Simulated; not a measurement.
# H9NOSi2: the cost of one run

All numbers below are computed with an electronic-structure code (UKS B3LYP-D4/6-31G*).

### Step 1. The structure to begin with

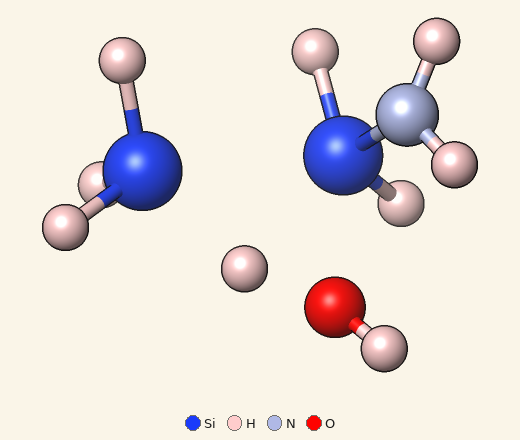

The starting structure, seen from a chosen angle (silicon blue, hydrogen pink, nitrogen light blue, oxygen red).

As a file:

```xyz
13

Si   -0.7958    0.5098    0.1808
Si    0.4655   -1.7483    0.4274
H    -2.0850    0.7310   -0.4749
H    -1.2257    0.2628    1.5761
N     0.3107    1.8052    0.4348
H     0.5620   -0.6253   -1.0662
O    -0.0674    0.2603   -1.7386
H     0.8869   -1.6026    1.8233
H    -0.6632   -2.6849    0.4471
H     1.5713   -2.5392   -0.1517
H     0.5935    2.3904   -0.3317
H     0.2245    2.3452    1.2778
H     0.2227    0.8956   -2.4041
```

### Step 2. Pulling towards end A

Springs on the bonds that form and break draw the guess towards this end; the thresholds are loose.

Input file input.yaml:

```yaml
crystal:
  periodic: [false, false, false]
  atoms:
    - { symbol: Si, position_ang: [-0.7958, 0.5098, 0.1808] }
    - { symbol: Si, position_ang: [0.4655, -1.7483, 0.4274] }
    - { symbol: H, position_ang: [-2.085, 0.731, -0.4749] }
    - { symbol: H, position_ang: [-1.2257, 0.2628, 1.5761] }
    - { symbol: "N", position_ang: [0.3107, 1.8052, 0.4348] }
    - { symbol: H, position_ang: [0.562, -0.6253, -1.0662] }
    - { symbol: O, position_ang: [-0.0674, 0.2603, -1.7386] }
    - { symbol: H, position_ang: [0.8869, -1.6026, 1.8233] }
    - { symbol: H, position_ang: [-0.6632, -2.6849, 0.4471] }
    - { symbol: H, position_ang: [1.5713, -2.5392, -0.1517] }
    - { symbol: H, position_ang: [0.5935, 2.3904, -0.3317] }
    - { symbol: H, position_ang: [0.2245, 2.3452, 1.2778] }
    - { symbol: H, position_ang: [0.2227, 0.8956, -2.4041] }
magnetization:
  spin_polarized: true
basis:
  gaussian: { orbitals: "6-31G*" }
hamiltonian:
  xc: b3lyp
  dispersion: d4
relax:
  f_tol: 0.15
  max_steps: 25
  restrain:
    - { distance: [0, 6], at: 3.07, k: 30.0 }
    - { distance: [5, 1], at: 2.72, k: 30.0 }
    - { distance: [0, 1], at: 2.22, k: 30.0 }
    - { distance: [5, 6], at: 0.97, k: 30.0 }
```

Run with:

```sh
$ dft run input.yaml --threads 2 --pin off --max-ram 3072MiB --backend cpu --events-out ev --progress --plain --runs-dir out
```

Q: Estimate wall time and peak memory on 2 threads of Arm Neoverse V1, shared host.

About 96 s, with a peak of 0.25 GiB.
